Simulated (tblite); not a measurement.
# C2H8GeO2Si (SMILES C=C[SiH](O)[GeH2][OH]), step by step

We compute a single-point energy (IPEA1-xTB), then a single-point energy (IPEA1-xTB), then the energy, then a single-point energy, then the energy of C2H8GeO2Si. The setting varied is the accuracy. The job is set up through an ASE script.

Program for the calculation: tblite 0.8.0.

9 further runs of the same task are left out: 9 set aside as unsound or not needed.

**1. The molecule**

C2H8GeO2Si has 14 atoms, charge 0, and is taken as a singlet. SMILES: `C=C[SiH](O)[GeH2][OH]`. Geometry: a rough force-field guess. This is one conformer, not always the lowest.

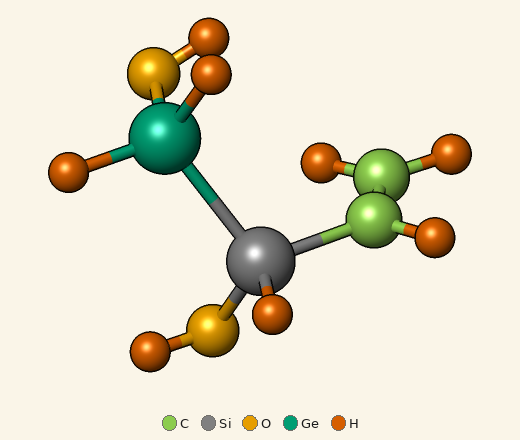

The structure, seen from a chosen angle (carbon green, silicon grey, oxygen amber, germanium teal, hydrogen orange).

**2. A single-point energy at IPEA1-xTB (accuracy 3) (run 4)**

Contents of script.py:

```python
# IPEA1-xTB single point with ASE
import json
import numpy as np
from ase import Atom, Atoms
from tblite.ase import TBLite
from ase.units import kcal, mol as mol_
from ase.units import Debye

system = Atoms([
    Atom("C", (-1.964800, 0.879700, 0.109600)),
    Atom("C", (-1.187600, 0.734000, -0.947200)),
    Atom("Si", (0.157700, -0.542900, -0.963100)),
    Atom("O", (-0.535100, -2.094000, -0.597800)),
    Atom("Ge", (1.731400, -0.042000, 0.646400)),
    Atom("O", (0.915100, 0.029200, 2.265200)),
    Atom("H", (-2.771700, 1.653100, 0.065000)),
    Atom("H", (-1.801100, 0.276800, 0.995500)),
    Atom("H", (-1.334000, 1.318800, -1.901600)),
    Atom("H", (0.786000, -0.590500, -2.293700)),
    Atom("H", (0.284000, -2.752000, -0.647200)),
    Atom("H", (2.320400, 1.391600, 0.319000)),
    Atom("H", (2.849200, -1.130900, 0.666500)),
    Atom("H", (0.476700, 0.883100, 2.290900)),
])
start = system.get_positions()

system.calc = TBLite(method="IPEA1-xTB", accuracy=3)
print(f"Potential energy: {system.get_potential_energy() / (kcal / mol_):.6f} kcal/mol")
print(f"Dipole: {np.linalg.norm(system.get_dipole_moment()) / Debye:.4f} D")
print("Charges:", np.round(system.get_charges(), 4))
json.dump(dict(energy=system.get_potential_energy(), forces=system.get_forces().tolist(), dipole=system.get_dipole_moment().tolist(), charges=system.get_charges().tolist(),
               symbols=system.get_chemical_symbols(), start=start.tolist(), final=system.positions.tolist()), open("results.json", "w"))
```

Run with:

```sh
$ python script.py
```

Standard output:

```text
------------------------------------------------------------
  cycle        total energy    energy error   density error
------------------------------------------------------------
      1     -22.75319397218  -2.2984502E+01   4.8987545E-01
      2     -22.92007934833  -1.6688538E-01   2.7425085E-01
      3     -22.85276160633   6.7317742E-02   1.6404737E-01
      4     -22.94244800130  -8.9686395E-02   5.9028464E-02
      5     -22.96884186994  -2.6393869E-02   1.3137475E-02
      6     -22.96987150925  -1.0296393E-03   4.8153289E-03
      7     -22.96999372524  -1.2221598E-04   1.9892174E-03
      8     -22.97001283833  -1.9113090E-05   1.2304957E-03
      9     -22.97001888326  -6.0449365E-06   3.5170682E-04
     10     -22.97001896497  -8.1711015E-08   1.0592907E-04
     11     -22.97001905162  -8.6648015E-08   2.2744001E-05
------------------------------------------------------------

 total:                                   0.008 sec
Potential energy: -14413.904570 kcal/mol
Dipole: 2.1447 D
Charges: [-0.0153 -0.0493  0.2554 -0.3017 -0.2741 -0.2929  0.0492  0.0668  0.051
 -0.0245  0.2455  0.0186  0.0354  0.2358]
```

It took 0.14 s on 1 thread of Arm Neoverse V2, shared host.

**3. A single-point energy at IPEA1-xTB (run 5)**

Contents of run.py:

```python
import json
import numpy as np
from ase import Atom, Atoms
from tblite.ase import TBLite
from ase.units import kcal, mol as mol_
from ase.units import Debye

system = Atoms([
    Atom("C", (-1.964800, 0.879700, 0.109600)),
    Atom("C", (-1.187600, 0.734000, -0.947200)),
    Atom("Si", (0.157700, -0.542900, -0.963100)),
    Atom("O", (-0.535100, -2.094000, -0.597800)),
    Atom("Ge", (1.731400, -0.042000, 0.646400)),
    Atom("O", (0.915100, 0.029200, 2.265200)),
    Atom("H", (-2.771700, 1.653100, 0.065000)),
    Atom("H", (-1.801100, 0.276800, 0.995500)),
    Atom("H", (-1.334000, 1.318800, -1.901600)),
    Atom("H", (0.786000, -0.590500, -2.293700)),
    Atom("H", (0.284000, -2.752000, -0.647200)),
    Atom("H", (2.320400, 1.391600, 0.319000)),
    Atom("H", (2.849200, -1.130900, 0.666500)),
    Atom("H", (0.476700, 0.883100, 2.290900)),
])
start = system.get_positions()

system.calc = TBLite(method="IPEA1-xTB", accuracy=1)
print(f"E: {system.get_potential_energy() / (kcal / mol_):.6f} kcal/mol")
print(f"Dipole: {np.linalg.norm(system.get_dipole_moment()) / Debye:.4f} D")
print("Charges:", np.round(system.get_charges(), 4))
json.dump(dict(energy=system.get_potential_energy(), forces=system.get_forces().tolist(), dipole=system.get_dipole_moment().tolist(), charges=system.get_charges().tolist(),
               symbols=system.get_chemical_symbols(), start=start.tolist(), final=system.positions.tolist()), open("results.json", "w"))
```

Run with:

```sh
$ python run.py
```

Standard output:

```text
------------------------------------------------------------
  cycle        total energy    energy error   density error
------------------------------------------------------------
      1     -22.75319397218  -2.2984502E+01   4.8987545E-01
      2     -22.92007934833  -1.6688538E-01   2.7425085E-01
      3     -22.85276160633   6.7317742E-02   1.6404737E-01
      4     -22.94244800130  -8.9686395E-02   5.9028464E-02
      5     -22.96884186994  -2.6393869E-02   1.3137475E-02
      6     -22.96987150925  -1.0296393E-03   4.8153289E-03
      7     -22.96999372524  -1.2221598E-04   1.9892174E-03
      8     -22.97001283833  -1.9113090E-05   1.2304957E-03
      9     -22.97001888326  -6.0449365E-06   3.5170682E-04
     10     -22.97001896497  -8.1711015E-08   1.0592907E-04
     11     -22.97001905162  -8.6648015E-08   2.2744001E-05
     12     -22.97001905287  -1.2437518E-09   1.5204441E-05
------------------------------------------------------------

 total:                                   0.008 sec
E: -14413.904571 kcal/mol
Dipole: 2.1447 D
Charges: [-0.0153 -0.0492  0.2554 -0.3016 -0.2743 -0.2928  0.0492  0.0668  0.051
 -0.0244  0.2455  0.0186  0.0354  0.2358]
```

Run time: 0.14 s. Hardware: 1 thread of Arm Neoverse V2, shared host.

Runs 6 to 7 aren't shown in full; the table further down has their settings and results.

**4. A single-point energy at IPEA1-xTB (run 8)**

Contents of xtb_job.py:

```python
import json
import numpy as np
from ase import Atom, Atoms
from tblite.ase import TBLite
from ase.units import kJ, mol as mol_
from ase.units import Debye

molecule = Atoms([
    Atom("C", (-1.964800, 0.879700, 0.109600)),
    Atom("C", (-1.187600, 0.734000, -0.947200)),
    Atom("Si", (0.157700, -0.542900, -0.963100)),
    Atom("O", (-0.535100, -2.094000, -0.597800)),
    Atom("Ge", (1.731400, -0.042000, 0.646400)),
    Atom("O", (0.915100, 0.029200, 2.265200)),
    Atom("H", (-2.771700, 1.653100, 0.065000)),
    Atom("H", (-1.801100, 0.276800, 0.995500)),
    Atom("H", (-1.334000, 1.318800, -1.901600)),
    Atom("H", (0.786000, -0.590500, -2.293700)),
    Atom("H", (0.284000, -2.752000, -0.647200)),
    Atom("H", (2.320400, 1.391600, 0.319000)),
    Atom("H", (2.849200, -1.130900, 0.666500)),
    Atom("H", (0.476700, 0.883100, 2.290900)),
])
start = molecule.get_positions()

molecule.calc = TBLite(method="IPEA1-xTB", accuracy=0.01)
print(f"Energy: {molecule.get_potential_energy() / (kJ / mol_):.6f} kJ/mol")
print(f"Dipole: {np.linalg.norm(molecule.get_dipole_moment()) / Debye:.4f} D")
for a, q in zip(molecule, molecule.get_charges()):
    print(f"{a.symbol}{a.index + 1} {q:+.4f}")
json.dump(dict(energy=molecule.get_potential_energy(), forces=molecule.get_forces().tolist(), dipole=molecule.get_dipole_moment().tolist(), charges=molecule.get_charges().tolist(),
               symbols=molecule.get_chemical_symbols(), start=start.tolist(), final=molecule.positions.tolist()), open("results.json", "w"))
```

Run with:

```sh
$ python xtb_job.py
```

Standard output:

```text
------------------------------------------------------------
  cycle        total energy    energy error   density error
------------------------------------------------------------
      1     -22.75319397218  -2.2984502E+01   4.8987545E-01
      2     -22.92007934833  -1.6688538E-01   2.7425085E-01
      3     -22.85276160633   6.7317742E-02   1.6404737E-01
      4     -22.94244800130  -8.9686395E-02   5.9028464E-02
      5     -22.96884186994  -2.6393869E-02   1.3137475E-02
      6     -22.96987150925  -1.0296393E-03   4.8153289E-03
      7     -22.96999372524  -1.2221598E-04   1.9892174E-03
      8     -22.97001283833  -1.9113090E-05   1.2304957E-03
      9     -22.97001888326  -6.0449365E-06   3.5170682E-04
     10     -22.97001896497  -8.1711015E-08   1.0592907E-04
     11     -22.97001905162  -8.6648015E-08   2.2744001E-05
     12     -22.97001905287  -1.2437518E-09   1.5204441E-05
     13     -22.97001905459  -1.7232615E-09   1.2579653E-06
     14     -22.97001905459   2.3661073E-12   1.0663557E-06
     15     -22.97001905460  -9.0132346E-12   1.9238936E-07
------------------------------------------------------------

 total:                                   0.010 sec
Energy: -60307.776730 kJ/mol
Dipole: 2.1447 D
C1 -0.0153
C2 -0.0492
Si3 +0.2554
O4 -0.3016
Ge5 -0.2742
O6 -0.2929
H7 +0.0492
H8 +0.0668
H9 +0.0510
H10 -0.0244
H11 +0.2455
H12 +0.0186
H13 +0.0354
H14 +0.2358
```

Wall time 0.16 s (1 thread of Arm Neoverse V2, shared host).

**5. All runs side by side**

```csv
run,level,accuracy,energy (Eh),dipole moment (D),largest force (eV/Å),wall time
4,IPEA1-xTB (accuracy 3),3,-22.970019,2.14,4.818,0.14 s
5,IPEA1-xTB,1,-22.970019,2.14,4.818,0.14 s
6,IPEA1-xTB,0.3,-22.970019,2.14,4.818,0.14 s
7,IPEA1-xTB,0.1,-22.970019,2.14,4.818,0.14 s
8,IPEA1-xTB,0.01,-22.970019,2.14,4.818,0.16 s
```

Convergence of the total energy of singlet C2H8GeO2Si with the accuracy, against the last point:

```csv
accuracy,from the last (mEh),wall time
3,+0.000,0.14 s
1,+0.000,0.14 s
0.3,+0.000,0.14 s
0.1,+0.000,0.14 s
0.01,+0.000,0.16 s
```

Convergence of the dipole moment of singlet C2H8GeO2Si with the accuracy, against the last point:

```csv
accuracy,from the last (D),wall time
3,-0.0000,0.14 s
1,-0.0000,0.14 s
0.3,+0.0000,0.14 s
0.1,+0.0000,0.14 s
0.01,+0.0000,0.16 s
```

**6. Outcome**

| quantity | value |
| --- | --- |
| run 8, IPEA1-xTB: total energy | -22.97002 Eh |
| run 8, IPEA1-xTB: dipole moment | 2.14 D |
| run 8, IPEA1-xTB: largest force on an atom | 4.818 eV/Å |

In words: The total energy agrees within 0.001 eV over the runs. All runs together took 0.72 s, the longest 0.16 s.
